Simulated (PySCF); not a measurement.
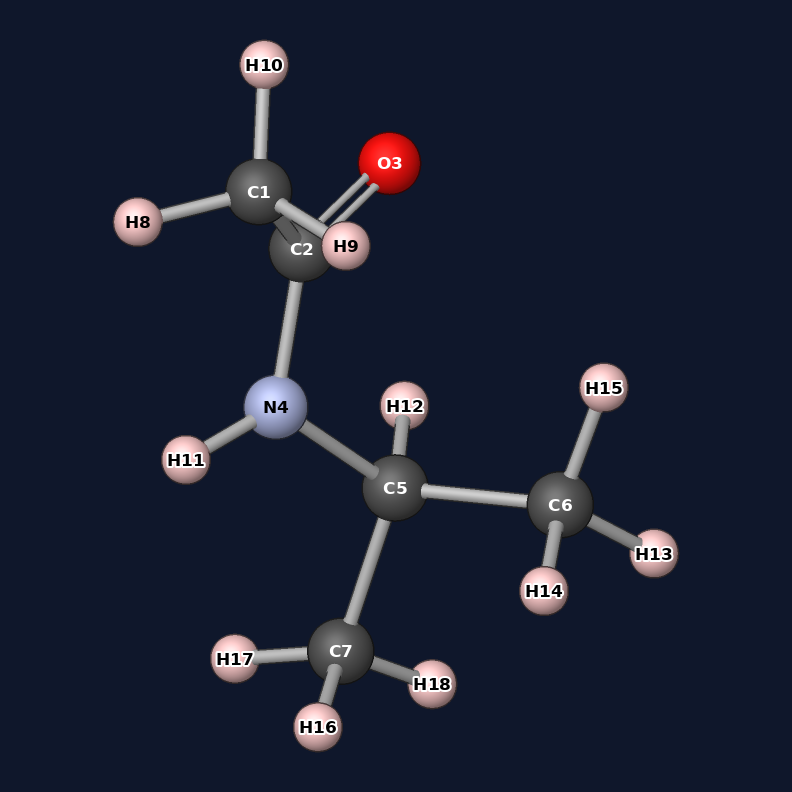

The questions are on isotropic NMR shieldings of the H atoms. Geometry: a frame of a GFN2-xTB molecular-dynamics simulation, not a minimum. Method: GIAO PBE0/pcSseg-1 NMR shielding, non-relativistic, gas phase (PySCF 2.14.0).

List the isotropic NMR shieldings of the H atoms.

```tsv
atom	σ (ppm)
H8	30.25
H9	29.44
H10	30.37
H11	27.19
H12	27.05
H13	30.38
H14	30.94
H15	29.19
H16	30.39
H17	31.47
H18	31.61
```

Time and hardware: the PBE0/pcSseg-1 NMR shielding run behind this (18 atoms in its input) needed 71 s on one thread (processor not recorded).
